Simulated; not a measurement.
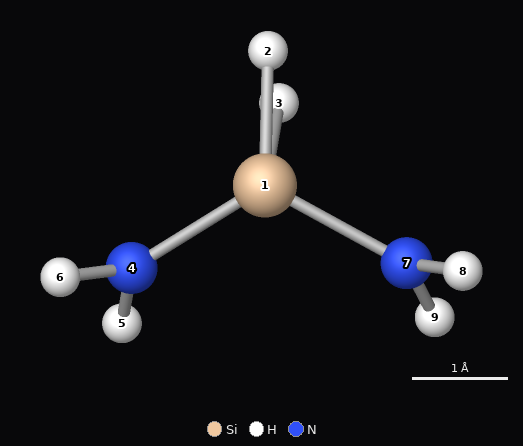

Fig. 1: The input geometry (ball-and-stick view, seen at a tilt; atoms are numbered from 1 in the order of the input). Bond lengths as drawn: H–N 0.99 Å, H–Si 1.51 to 1.69 Å and N–Si 1.70 Å.

**SiN₂H₆: molecular dynamics (part 1 of 5)**

The run: molecular dynamics of SiN₂H₆. Method and program: RHF/def2-TZVP.

It belongs to a series of runs on one base structure; here: dynamics from the highest image of the converged band. Figures and captions count atoms from 1; the log counts them from 0 in places.

**Log**
```
Engine: dft, aarch64-unknown-linux-gnu
Functional definition: HF
  exchange = exact_x
  correlation = 0
936 factors; their error is unknown
mean field evaluation 1: about -10915.6412 eV, gradient 4.5e1 eV
mean field evaluation 2: about -10918.5527 eV, gradient 2.5e1 eV
mean field evaluation 4: about -10919.7537 eV, gradient 4.4e-1 eV
mean field evaluation 8: about -10919.9553 eV, gradient 5.2e-1 eV
mean field -10919.95564054 eV, -401.3009679782 hartree, gradient 1.8e-5 eV, S^2 0.000000; 0 other end points of the search recorded, 0 dependent functions left out
the calculation of the forces begins
reference -10919.95564054 eV, -401.3009679782 hartree; 17, 17 occupied and 118, 118 virtual orbitals, 936 factors
md step     0: t =     0.00 fs  T =   100.0 K  F+E_penalty+E_count = -10919.95564054 eV  E_kin = 0.090482 eV  conserved = -10919.86515854 eV  (33 SCF iters)
these checks for a lower state are left out or cut short: starts, cluster_reference, orbital_swaps, neighbouring_geometries, increment
936 factors; their error is unknown
mean field evaluation 16: about -10919.7543 eV, gradient 2.3e-3 eV
mean field -10919.95441089 eV, -401.3009227893 hartree, gradient 2.3e-5 eV, S^2 0.000000; 0 other end points of the search recorded, 0 dependent functions left out
the calculation of the forces begins
reference -10919.95441089 eV, -401.3009227893 hartree; 17, 17 occupied and 118, 118 virtual orbitals, 936 factors
md step     1: t =     0.50 fs  T =    98.7 K  F+E_penalty+E_count = -10919.95441089 eV  E_kin = 0.089296 eV  conserved = -10919.86511471 eV  (30 SCF iters)
[... from here on the SCF iterations and repeated set-up lines of each step are left out, up to the last step ...]
md step     2: t =     1.00 fs  T =    95.4 K  F+E_penalty+E_count = -10919.95134715 eV  E_kin = 0.086346 eV  conserved = -10919.86500079 eV  (30 SCF iters)
md step     3: t =     1.50 fs  T =    92.1 K  F+E_penalty+E_count = -10919.94822384 eV  E_kin = 0.083361 eV  conserved = -10919.86486279 eV  (30 SCF iters)
md step     4: t =     2.00 fs  T =    91.1 K  F+E_penalty+E_count = -10919.94719443 eV  E_kin = 0.082442 eV  conserved = -10919.86475279 eV  (30 SCF iters)
md step     5: t =     2.50 fs  T =    94.3 K  F+E_penalty+E_count = -10919.94998966 eV  E_kin = 0.085289 eV  conserved = -10919.86470066 eV  (30 SCF iters)
md step     6: t =     3.00 fs  T =   102.5 K  F+E_penalty+E_count = -10919.95745930 eV  E_kin = 0.092762 eV  conserved = -10919.86469725 eV  (30 SCF iters)
md step     7: t =     3.50 fs  T =   116.1 K  F+E_penalty+E_count = -10919.96971235 eV  E_kin = 0.105012 eV  conserved = -10919.86469986 eV  (30 SCF iters)
md step     8: t =     4.00 fs  T =   135.0 K  F+E_penalty+E_count = -10919.98677617 eV  E_kin = 0.122121 eV  conserved = -10919.86465539 eV  (30 SCF iters)
md step     9: t =     4.50 fs  T =   160.1 K  F+E_penalty+E_count = -10920.00942371 eV  E_kin = 0.144897 eV  conserved = -10919.86452670 eV  (30 SCF iters)
md step    10: t =     5.00 fs  T =   193.9 K  F+E_penalty+E_count = -10920.03976409 eV  E_kin = 0.175456 eV  conserved = -10919.86430795 eV  (30 SCF iters)
md step    11: t =     5.50 fs  T =   240.2 K  F+E_penalty+E_count = -10920.08134922 eV  E_kin = 0.217323 eV  conserved = -10919.86402595 eV  (29 SCF iters)
md step    12: t =     6.00 fs  T =   304.0 K  F+E_penalty+E_count = -10920.13878064 eV  E_kin = 0.275053 eV  conserved = -10919.86372810 eV  (29 SCF iters)
md step    13: t =     6.50 fs  T =   390.7 K  F+E_penalty+E_count = -10920.21700212 eV  E_kin = 0.353537 eV  conserved = -10919.86346512 eV  (29 SCF iters)
md step    14: t =     7.00 fs  T =   505.4 K  F+E_penalty+E_count = -10920.32054997 eV  E_kin = 0.457273 eV  conserved = -10919.86327694 eV  (30 SCF iters)
md step    15: t =     7.50 fs  T =   651.8 K  F+E_penalty+E_count = -10920.45298099 eV  E_kin = 0.589791 eV  conserved = -10919.86318963 eV  (30 SCF iters)
md step    16: t =     8.00 fs  T =   832.5 K  F+E_penalty+E_count = -10920.61652626 eV  E_kin = 0.753302 eV  conserved = -10919.86322463 eV  (30 SCF iters)
md step    17: t =     8.50 fs  T =  1048.2 K  F+E_penalty+E_count = -10920.81182637 eV  E_kin = 0.948415 eV  conserved = -10919.86341164 eV  (30 SCF iters)
md step    18: t =     9.00 fs  T =  1297.2 K  F+E_penalty+E_count = -10921.03753389 eV  E_kin = 1.173741 eV  conserved = -10919.86379263 eV  (29 SCF iters)
md step    19: t =     9.50 fs  T =  1575.2 K  F+E_penalty+E_count = -10921.28969669 eV  E_kin = 1.425288 eV  conserved = -10919.86440857 eV  (30 SCF iters)
md step    20: t =    10.00 fs  T =  1874.2 K  F+E_penalty+E_count = -10921.56109234 eV  E_kin = 1.695817 eV  conserved = -10919.86527572 eV  (28 SCF iters)
md step    21: t =    10.50 fs  T =  2182.2 K  F+E_penalty+E_count = -10921.84088216 eV  E_kin = 1.974522 eV  conserved = -10919.86636044 eV  (29 SCF iters)
md step    22: t =    11.00 fs  T =  2483.8 K  F+E_penalty+E_count = -10922.11499541 eV  E_kin = 2.247431 eV  conserved = -10919.86756392 eV  (52 SCF iters)
md step    23: t =    11.50 fs  T =  2761.6 K  F+E_penalty+E_count = -10922.36749977 eV  E_kin = 2.498771 eV  conserved = -10919.86872919 eV  (29 SCF iters)
md step    24: t =    12.00 fs  T =  2998.6 K  F+E_penalty+E_count = -10922.58285430 eV  E_kin = 2.713177 eV  conserved = -10919.86967756 eV  (29 SCF iters)
md step    25: t =    12.50 fs  T =  3181.0 K  F+E_penalty+E_count = -10922.74850552 eV  E_kin = 2.878244 eV  conserved = -10919.87026162 eV  (28 SCF iters)
md step    26: t =    13.00 fs  T =  3300.8 K  F+E_penalty+E_count = -10922.85705056 eV  E_kin = 2.986641 eV  conserved = -10919.87040942 eV  (29 SCF iters)
md step    27: t =    13.50 fs  T =  3356.7 K  F+E_penalty+E_count = -10922.90731172 eV  E_kin = 3.037171 eV  conserved = -10919.87014109 eV  (28 SCF iters)
md step    28: t =    14.00 fs  T =  3353.7 K  F+E_penalty+E_count = -10922.90405367 eV  E_kin = 3.034496 eV  conserved = -10919.86955787 eV  (28 SCF iters)
md step    29: t =    14.50 fs  T =  3302.0 K  F+E_penalty+E_count = -10922.85649942 eV  E_kin = 2.987690 eV  conserved = -10919.86880927 eV  (28 SCF iters)
md step    30: t =    15.00 fs  T =  3214.0 K  F+E_penalty+E_count = -10922.77612477 eV  E_kin = 2.908074 eV  conserved = -10919.86805115 eV  (28 SCF iters)
md step    31: t =    15.50 fs  T =  3102.2 K  F+E_penalty+E_count = -10922.67436291 eV  E_kin = 2.806959 eV  conserved = -10919.86740422 eV  (28 SCF iters)
md step    32: t =    16.00 fs  T =  2977.3 K  F+E_penalty+E_count = -10922.56083487 eV  E_kin = 2.693908 eV  conserved = -10919.86692676 eV  (28 SCF iters)
md step    33: t =    16.50 fs  T =  2846.9 K  F+E_penalty+E_count = -10922.44251834 eV  E_kin = 2.575909 eV  conserved = -10919.86660965 eV  (28 SCF iters)
md step    34: t =    17.00 fs  T =  2716.0 K  F+E_penalty+E_count = -10922.32392244 eV  E_kin = 2.457526 eV  conserved = -10919.86639624 eV  (29 SCF iters)
md step    35: t =    17.50 fs  T =  2588.1 K  F+E_penalty+E_count = -10922.20796529 eV  E_kin = 2.341747 eV  conserved = -10919.86621842 eV  (29 SCF iters)
md step    36: t =    18.00 fs  T =  2465.7 K  F+E_penalty+E_count = -10922.09702034 eV  E_kin = 2.230990 eV  conserved = -10919.86603027 eV  (30 SCF iters)
md step    37: t =    18.50 fs  T =  2351.6 K  F+E_penalty+E_count = -10921.99361906 eV  E_kin = 2.127793 eV  conserved = -10919.86582643 eV  (29 SCF iters)
md step    38: t =    19.00 fs  T =  2249.0 K  F+E_penalty+E_count = -10921.90054408 eV  E_kin = 2.034908 eV  conserved = -10919.86563569 eV  (30 SCF iters)
md step    39: t =    19.50 fs  T =  2160.6 K  F+E_penalty+E_count = -10921.82040611 eV  E_kin = 1.954909 eV  conserved = -10919.86549666 eV  (29 SCF iters)
md step    40: t =    20.00 fs  T =  2088.4 K  F+E_penalty+E_count = -10921.75507114 eV  E_kin = 1.889640 eV  conserved = -10919.86543115 eV  (29 SCF iters)
md step    41: t =    20.50 fs  T =  2033.5 K  F+E_penalty+E_count = -10921.70534013 eV  E_kin = 1.839908 eV  conserved = -10919.86543166 eV  (29 SCF iters)
md step    42: t =    21.00 fs  T =  1995.5 K  F+E_penalty+E_count = -10921.67106604 eV  E_kin = 1.805596 eV  conserved = -10919.86547032 eV  (29 SCF iters)
md step    43: t =    21.50 fs  T =  1973.9 K  F+E_penalty+E_count = -10921.65157810 eV  E_kin = 1.786058 eV  conserved = -10919.86552049 eV  (29 SCF iters)
md step    44: t =    22.00 fs  T =  1967.8 K  F+E_penalty+E_count = -10921.64608952 eV  E_kin = 1.780513 eV  conserved = -10919.86557620 eV  (30 SCF iters)
md step    45: t =    22.50 fs  T =  1976.2 K  F+E_penalty+E_count = -10921.65378882 eV  E_kin = 1.788129 eV  conserved = -10919.86565979 eV  (29 SCF iters)
md step    46: t =    23.00 fs  T =  1997.8 K  F+E_penalty+E_count = -10921.67349710 eV  E_kin = 1.807681 eV  conserved = -10919.86581592 eV  (28 SCF iters)
md step    47: t =    23.50 fs  T =  2030.1 K  F+E_penalty+E_count = -10921.70299192 eV  E_kin = 1.836898 eV  conserved = -10919.86609404 eV  (29 SCF iters)
md step    48: t =    24.00 fs  T =  2068.6 K  F+E_penalty+E_count = -10921.73827020 eV  E_kin = 1.871743 eV  conserved = -10919.86652673 eV  (29 SCF iters)
md step    49: t =    24.50 fs  T =  2106.5 K  F+E_penalty+E_count = -10921.77309981 eV  E_kin = 1.905992 eV  conserved = -10919.86710787 eV  (28 SCF iters)
md step    50: t =    25.00 fs  T =  2134.6 K  F+E_penalty+E_count = -10921.79920136 eV  E_kin = 1.931427 eV  conserved = -10919.86777481 eV  (28 SCF iters)
md step    51: t =    25.50 fs  T =  2142.9 K  F+E_penalty+E_count = -10921.80732857 eV  E_kin = 1.938932 eV  conserved = -10919.86839669 eV  (29 SCF iters)
md step    52: t =    26.00 fs  T =  2122.7 K  F+E_penalty+E_count = -10921.78940997 eV  E_kin = 1.920640 eV  conserved = -10919.86877009 eV  (29 SCF iters)
md step    53: t =    26.50 fs  T =  2070.2 K  F+E_penalty+E_count = -10921.74175359 eV  E_kin = 1.873115 eV  conserved = -10919.86863851 eV  (28 SCF iters)
md step    54: t =    27.00 fs  T =  1990.6 K  F+E_penalty+E_count = -10921.66890766 eV  E_kin = 1.801137 eV  conserved = -10919.86777023 eV  (29 SCF iters)
md step    55: t =    27.50 fs  T =  1901.7 K  F+E_penalty+E_count = -10921.58686922 eV  E_kin = 1.720741 eV  conserved = -10919.86612806 eV  (29 SCF iters)
md step    56: t =    28.00 fs  T =  1833.5 K  F+E_penalty+E_count = -10921.52306862 eV  E_kin = 1.658990 eV  conserved = -10919.86407870 eV  (28 SCF iters)
md step    57: t =    28.50 fs  T =  1821.1 K  F+E_penalty+E_count = -10921.51023612 eV  E_kin = 1.647803 eV  conserved = -10919.86243268 eV  (28 SCF iters)
md step    58: t =    29.00 fs  T =  1892.0 K  F+E_penalty+E_count = -10921.57400542 eV  E_kin = 1.711925 eV  conserved = -10919.86208065 eV  (28 SCF iters)
md step    59: t =    29.50 fs  T =  2051.7 K  F+E_penalty+E_count = -10921.71982510 eV  E_kin = 1.856458 eV  conserved = -10919.86336672 eV  (53 SCF iters)
md step    60: t =    30.00 fs  T =  2279.2 K  F+E_penalty+E_count = -10921.92807370 eV  E_kin = 2.062288 eV  conserved = -10919.86578614 eV  (28 SCF iters)
md step    61: t =    30.50 fs  T =  2534.4 K  F+E_penalty+E_count = -10922.16150035 eV  E_kin = 2.293144 eV  conserved = -10919.86835615 eV  (28 SCF iters)
md step    62: t =    31.00 fs  T =  2773.5 K  F+E_penalty+E_count = -10922.37975061 eV  E_kin = 2.509484 eV  conserved = -10919.87026705 eV  (28 SCF iters)
md step    63: t =    31.50 fs  T =  2962.4 K  F+E_penalty+E_count = -10922.55169763 eV  E_kin = 2.680477 eV  conserved = -10919.87122031 eV  (28 SCF iters)
md step    64: t =    32.00 fs  T =  3082.5 K  F+E_penalty+E_count = -10922.66044153 eV  E_kin = 2.789101 eV  conserved = -10919.87134079 eV  (28 SCF iters)
md step    65: t =    32.50 fs  T =  3128.8 K  F+E_penalty+E_count = -10922.70191162 eV  E_kin = 2.830987 eV  conserved = -10919.87092485 eV  (28 SCF iters)
md step    66: t =    33.00 fs  T =  3106.0 K  F+E_penalty+E_count = -10922.68063738 eV  E_kin = 2.810388 eV  conserved = -10919.87024911 eV  (28 SCF iters)
md step    67: t =    33.50 fs  T =  3023.9 K  F+E_penalty+E_count = -10922.60558931 eV  E_kin = 2.736095 eV  conserved = -10919.86949392 eV  (28 SCF iters)
md step    68: t =    34.00 fs  T =  2894.1 K  F+E_penalty+E_count = -10922.48736404 eV  E_kin = 2.618620 eV  conserved = -10919.86874358 eV  (29 SCF iters)
md step    69: t =    34.50 fs  T =  2728.5 K  F+E_penalty+E_count = -10922.33679545 eV  E_kin = 2.468775 eV  conserved = -10919.86802065 eV  (28 SCF iters)
md step    70: t =    35.00 fs  T =  2538.8 K  F+E_penalty+E_count = -10922.16451802 eV  E_kin = 2.297193 eV  conserved = -10919.86732531 eV  (28 SCF iters)
md step    71: t =    35.50 fs  T =  2336.6 K  F+E_penalty+E_count = -10921.98089421 eV  E_kin = 2.114229 eV  conserved = -10919.86666478 eV  (28 SCF iters)
md step    72: t =    36.00 fs  T =  2132.8 K  F+E_penalty+E_count = -10921.79584907 eV  E_kin = 1.929782 eV  conserved = -10919.86606704 eV  (29 SCF iters)
md step    73: t =    36.50 fs  T =  1937.2 K  F+E_penalty+E_count = -10921.61840495 eV  E_kin = 1.752830 eV  conserved = -10919.86557529 eV  (30 SCF iters)
md step    74: t =    37.00 fs  T =  1758.1 K  F+E_penalty+E_count = -10921.45599248 eV  E_kin = 1.590762 eV  conserved = -10919.86523052 eV  (30 SCF iters)
md step    75: t =    37.50 fs  T =  1601.2 K  F+E_penalty+E_count = -10921.31380697 eV  E_kin = 1.448755 eV  conserved = -10919.86505177 eV  (29 SCF iters)
md step    76: t =    38.00 fs  T =  1469.3 K  F+E_penalty+E_count = -10921.19450554 eV  E_kin = 1.329478 eV  conserved = -10919.86502759 eV  (30 SCF iters)
md step    77: t =    38.50 fs  T =  1363.0 K  F+E_penalty+E_count = -10921.09838339 eV  E_kin = 1.233261 eV  conserved = -10919.86512196 eV  (30 SCF iters)
md step    78: t =    39.00 fs  T =  1280.5 K  F+E_penalty+E_count = -10921.02394152 eV  E_kin = 1.158651 eV  conserved = -10919.86529072 eV  (31 SCF iters)
md step    79: t =    39.50 fs  T =  1219.1 K  F+E_penalty+E_count = -10920.96859361 eV  E_kin = 1.103094 eV  conserved = -10919.86549912 eV  (31 SCF iters)
md step    80: t =    40.00 fs  T =  1175.4 K  F+E_penalty+E_count = -10920.92924239 eV  E_kin = 1.063512 eV  conserved = -10919.86573082 eV  (31 SCF iters)
md step    81: t =    40.50 fs  T =  1145.6 K  F+E_penalty+E_count = -10920.90258529 eV  E_kin = 1.036602 eV  conserved = -10919.86598342 eV  (30 SCF iters)
md step    82: t =    41.00 fs  T =  1126.1 K  F+E_penalty+E_count = -10920.88521404 eV  E_kin = 1.018963 eV  conserved = -10919.86625137 eV  (29 SCF iters)
md step    83: t =    41.50 fs  T =  1113.2 K  F+E_penalty+E_count = -10920.87375571 eV  E_kin = 1.007248 eV  conserved = -10919.86650748 eV  (30 SCF iters)
md step    84: t =    42.00 fs  T =  1103.7 K  F+E_penalty+E_count = -10920.86534268 eV  E_kin = 0.998651 eV  conserved = -10919.86669200 eV  (28 SCF iters)
md step    85: t =    42.50 fs  T =  1096.2 K  F+E_penalty+E_count = -10920.85854683 eV  E_kin = 0.991820 eV  conserved = -10919.86672676 eV  (29 SCF iters)
md step    86: t =    43.00 fs  T =  1091.9 K  F+E_penalty+E_count = -10920.85454724 eV  E_kin = 0.987990 eV  conserved = -10919.86655746 eV  (29 SCF iters)
md step    87: t =    43.50 fs  T =  1096.0 K  F+E_penalty+E_count = -10920.85789574 eV  E_kin = 0.991690 eV  conserved = -10919.86620607 eV  (29 SCF iters)
md step    88: t =    44.00 fs  T =  1116.6 K  F+E_penalty+E_count = -10920.87612360 eV  E_kin = 1.010332 eV  conserved = -10919.86579181 eV  (29 SCF iters)
md step    89: t =    44.50 fs  T =  1163.2 K  F+E_penalty+E_count = -10920.91793856 eV  E_kin = 1.052464 eV  conserved = -10919.86547496 eV  (28 SCF iters)
md step    90: t =    45.00 fs  T =  1243.9 K  F+E_penalty+E_count = -10920.99086131 eV  E_kin = 1.125523 eV  conserved = -10919.86533820 eV  (29 SCF iters)
md step    91: t =    45.50 fs  T =  1364.5 K  F+E_penalty+E_count = -10921.09995645 eV  E_kin = 1.234643 eV  conserved = -10919.86531355 eV  (28 SCF iters)
md step    92: t =    46.00 fs  T =  1528.8 K  F+E_penalty+E_count = -10921.24853444 eV  E_kin = 1.383247 eV  conserved = -10919.86528779 eV  (28 SCF iters)
md step    93: t =    46.50 fs  T =  1739.5 K  F+E_penalty+E_count = -10921.43924135 eV  E_kin = 1.573901 eV  conserved = -10919.86534073 eV  (28 SCF iters)
md step    94: t =    47.00 fs  T =  1996.5 K  F+E_penalty+E_count = -10921.67234021 eV  E_kin = 1.806511 eV  conserved = -10919.86582938 eV  (28 SCF iters)
md step    95: t =    47.50 fs  T =  2291.4 K  F+E_penalty+E_count = -10921.94037344 eV  E_kin = 2.073288 eV  conserved = -10919.86708593 eV  (28 SCF iters)
md step    96: t =    48.00 fs  T =  2602.3 K  F+E_penalty+E_count = -10922.22361342 eV  E_kin = 2.354632 eV  conserved = -10919.86898121 eV  (52 SCF iters)
md step    97: t =    48.50 fs  T =  2897.1 K  F+E_penalty+E_count = -10922.49223224 eV  E_kin = 2.621339 eV  conserved = -10919.87089345 eV  (28 SCF iters)
md step    98: t =    49.00 fs  T =  3142.4 K  F+E_penalty+E_count = -10922.71549460 eV  E_kin = 2.843339 eV  conserved = -10919.87215595 eV  (28 SCF iters)
md step    99: t =    49.50 fs  T =  3314.8 K  F+E_penalty+E_count = -10922.87175547 eV  E_kin = 2.999272 eV  conserved = -10919.87248345 eV  (28 SCF iters)
md step   100: t =    50.00 fs  T =  3405.3 K  F+E_penalty+E_count = -10922.95316003 eV  E_kin = 3.081147 eV  conserved = -10919.87201284 eV  (28 SCF iters)
md step   101: t =    50.50 fs  T =  3418.4 K  F+E_penalty+E_count = -10922.96414934 eV  E_kin = 3.093071 eV  conserved = -10919.87107841 eV  (28 SCF iters)
md step   102: t =    51.00 fs  T =  3367.3 K  F+E_penalty+E_count = -10922.91678220 eV  E_kin = 3.046790 eV  conserved = -10919.86999212 eV  (28 SCF iters)
md step   103: t =    51.50 fs  T =  3268.2 K  F+E_penalty+E_count = -10922.82608513 eV  E_kin = 2.957136 eV  conserved = -10919.86894950 eV  (28 SCF iters)
md step   104: t =    52.00 fs  T =  3137.6 K  F+E_penalty+E_count = -10922.70697045 eV  E_kin = 2.838937 eV  conserved = -10919.86803322 eV  (28 SCF iters)
md step   105: t =    52.50 fs  T =  2990.1 K  F+E_penalty+E_count = -10922.57279784 eV  E_kin = 2.705541 eV  conserved = -10919.86725709 eV  (28 SCF iters)
md step   106: t =    53.00 fs  T =  2838.6 K  F+E_penalty+E_count = -10922.43500432 eV  E_kin = 2.568396 eV  conserved = -10919.86660835 eV  (28 SCF iters)
md step   107: t =    53.50 fs  T =  2693.5 K  F+E_penalty+E_count = -10922.30318916 eV  E_kin = 2.437114 eV  conserved = -10919.86607475 eV  (28 SCF iters)
md step   108: t =    54.00 fs  T =  2563.6 K  F+E_penalty+E_count = -10922.18524737 eV  E_kin = 2.319594 eV  conserved = -10919.86565375 eV  (28 SCF iters)
md step   109: t =    54.50 fs  T =  2455.8 K  F+E_penalty+E_count = -10922.08739663 eV  E_kin = 2.222047 eV  conserved = -10919.86535010 eV  (28 SCF iters)
md step   110: t =    55.00 fs  T =  2375.0 K  F+E_penalty+E_count = -10922.01411787 eV  E_kin = 2.148949 eV  conserved = -10919.86516858 eV  (28 SCF iters)
md step   111: t =    55.50 fs  T =  2324.2 K  F+E_penalty+E_count = -10921.96809788 eV  E_kin = 2.102987 eV  conserved = -10919.86511062 eV  (28 SCF iters)
md step   112: t =    56.00 fs  T =  2304.4 K  F+E_penalty+E_count = -10921.95021277 eV  E_kin = 2.085035 eV  conserved = -10919.86517754 eV  (29 SCF iters)
md step   113: t =    56.50 fs  T =  2314.4 K  F+E_penalty+E_count = -10921.95949277 eV  E_kin = 2.094113 eV  conserved = -10919.86538007 eV  (28 SCF iters)
md step   114: t =    57.00 fs  T =  2351.0 K  F+E_penalty+E_count = -10921.99293689 eV  E_kin = 2.127191 eV  conserved = -10919.86574581 eV  (28 SCF iters)
md step   115: t =    57.50 fs  T =  2407.9 K  F+E_penalty+E_count = -10922.04507700 eV  E_kin = 2.178759 eV  conserved = -10919.86631838 eV  (28 SCF iters)
md step   116: t =    58.00 fs  T =  2475.8 K  F+E_penalty+E_count = -10922.10732604 eV  E_kin = 2.240183 eV  conserved = -10919.86714271 eV  (28 SCF iters)
md step   117: t =    58.50 fs  T =  2541.0 K  F+E_penalty+E_count = -10922.16735841 eV  E_kin = 2.299124 eV  conserved = -10919.86823488 eV  (28 SCF iters)
md step   118: t =    59.00 fs  T =  2585.6 K  F+E_penalty+E_count = -10922.20900032 eV  E_kin = 2.339461 eV  conserved = -10919.86953908 eV  (28 SCF iters)
md step   119: t =    59.50 fs  T =  2588.8 K  F+E_penalty+E_count = -10922.21328206 eV  E_kin = 2.342401 eV  conserved = -10919.87088107 eV  (28 SCF iters)
md step   120: t =    60.00 fs  T =  2530.2 K  F+E_penalty+E_count = -10922.16133722 eV  E_kin = 2.289407 eV  conserved = -10919.87192999 eV  (28 SCF iters)
```

The run behind this (9 atoms in its input) needed 1.7 min of wall time on 4 threads of Arm Neoverse V2, with a peak memory of 0.22 GiB. Command: `dft run input.yaml --threads 4 --pin off --max-ram 5120MiB --backend cpu --events-out ev --progress --plain --runs-dir out`. The host was shared, so the time is rough. The program was a development build.
